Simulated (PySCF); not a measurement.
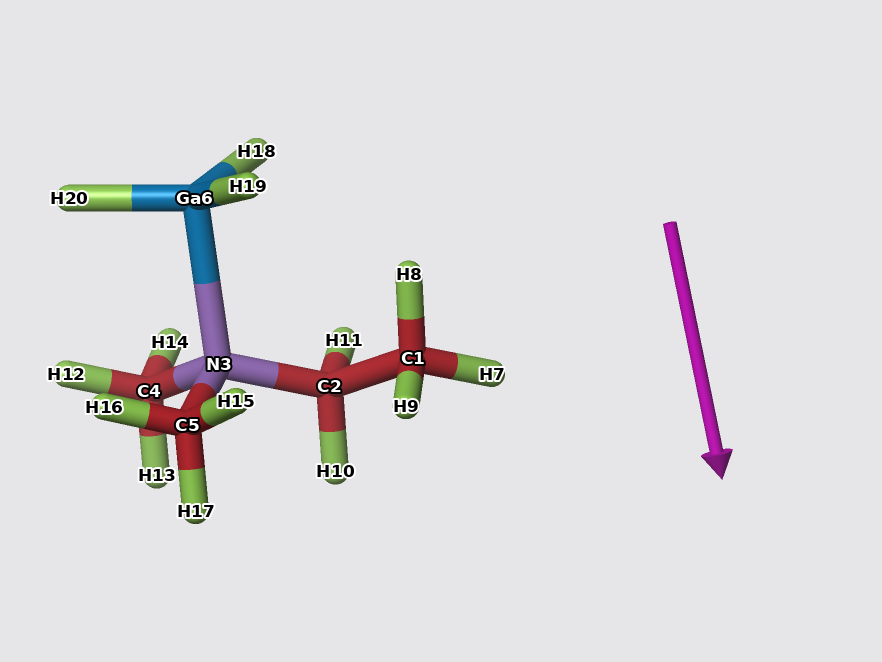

The arrow beside the molecule shows the direction of the dipole moment, from the negative to the positive end (its length means nothing). The computed structure is the end point of a PBE0-D3(BJ)/def2-SVP optimisation. No frequency run is at hand to confirm it as a minimum. Properties computed with PBE0/def2-TZVP, gas phase (PySCF 2.14.0).

Estimate the dipole moment.

4.66 D; it points from the side of H18, H19, H20 to the side of H10 (the outermost atoms at the two ends).

The TDDFT PBE0/def2-TZVP run behind this (20 atoms in its input) took 97 s on one thread (processor not recorded).
